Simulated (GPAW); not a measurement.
# Charge redistribution in BiTe

BiTe (space group Fm3̄m, No. 225), a = 6.490 Å. Plotted is the PBE density from GPAW (a 450 eV cutoff and 6 × 6 × 6 k-points) minus the superposed densities of free spherical atoms, in a plane that holds the shortest Bi–Te distance. The cell and the atoms were relaxed with PBE first. Red marks more electrons than in the free atoms, blue fewer; grey discs hide the 0.65 Å about each nucleus in or near the plane.

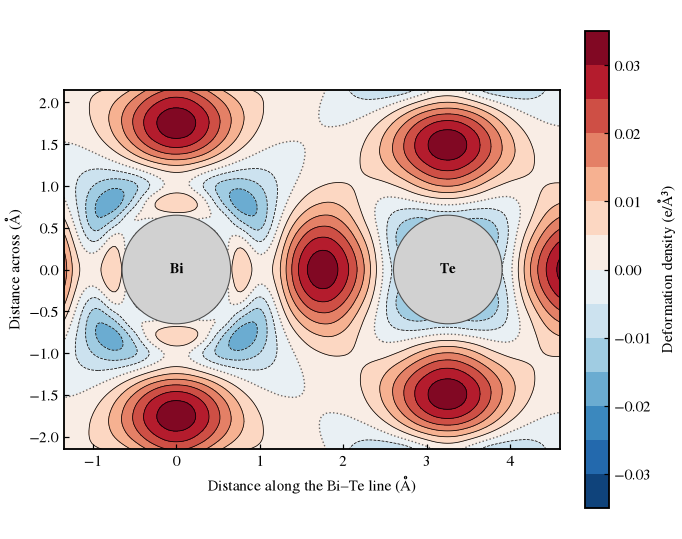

Bi and Te are 3.25 Å apart, and the deformation density between them is highest about halfway, at 0.035 e/Å³. Counted over the region closer to an atom than to any other, the charges are Te −0.12 e and Bi +0.12 e (positive where electrons were lost). In the whole cell, more than half an ångström from the nuclei, the deformation density runs from −0.028 to 0.036 e/Å³. Whether BiTe takes this structure at room conditions isn't tested here.

Unless a measurement is named, the values are calculated.

Cost of the run (GPAW, SCF and density, PBE, BiTe, 2 atoms, k-mesh 6×6×6, cutoff 450 eV): 9.8 s of wall time on 4 MPI ranks of Arm Neoverse N1, shared host.
